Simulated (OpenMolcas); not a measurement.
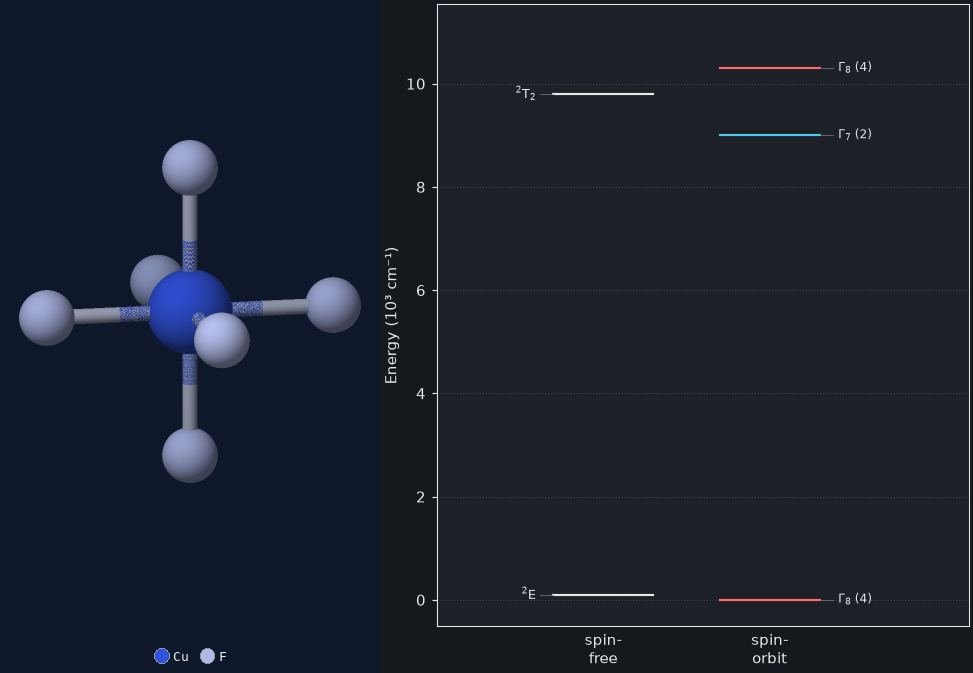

Cu²⁺ (3d⁹) as a dopant in K₂NaGaF₆, a cluster with its 6 nearest F⁻ at 1.938 Å (octahedron) embedded in model potentials and point charges; the geometry was set, not optimised, and its levels. Labels give the representation in O, Td, D4 or D3 as the site allows (double group for half-integer spin) where it could be assigned and, in brackets, the degeneracy; spin-free states, where drawn, share the zero of the spin-orbit levels. Computed with OpenMolcas: state-averaged SS-CASPT2, IPEA shift 0.25, imaginary shift 0.1 hartree, closed shells 3s 3p correlated, active space 9 electrons in the shell 3d, basis ANO-RCC-VTZP on the metal and ANO-RCC-VDZP on the ligands, DKH2 scalar Hamiltonian, spin-orbit coupling by RASSI with atomic mean-field integrals.

Question: Describe the ground state and the low levels.

Answer: The ground level is Γ₈, 4-fold degenerate, 100 % from states of spin multiplicity 2. The next level lies at 9,000 cm⁻¹ (Γ₇). The lowest spin-free state is ²E, from the free-ion D term; of the same spin there follows at 9,700 cm⁻¹ (²T₂) above it. A ligand-field fit to the spin-free states gives |10Dq| = 9,700 cm⁻¹.

Known limits: orbital doublet at a regular site, Jahn-Teller distortion not allowed for; single d shell for a late 3d ion, CASPT2 field may be too large; the geometry is set by hand, with no relaxation and no charge compensation.

Timing: the OpenMolcas run behind this (15 atoms in its input) took 26 s of wall time on one thread of Arm Neoverse V2. Command: `OMP_NUM_THREADS=1 MOLCAS_MEM=2457 MOLCAS_PROJECT=a pymolcas a.inp > a.log`. The host was shared, so the time is rough.
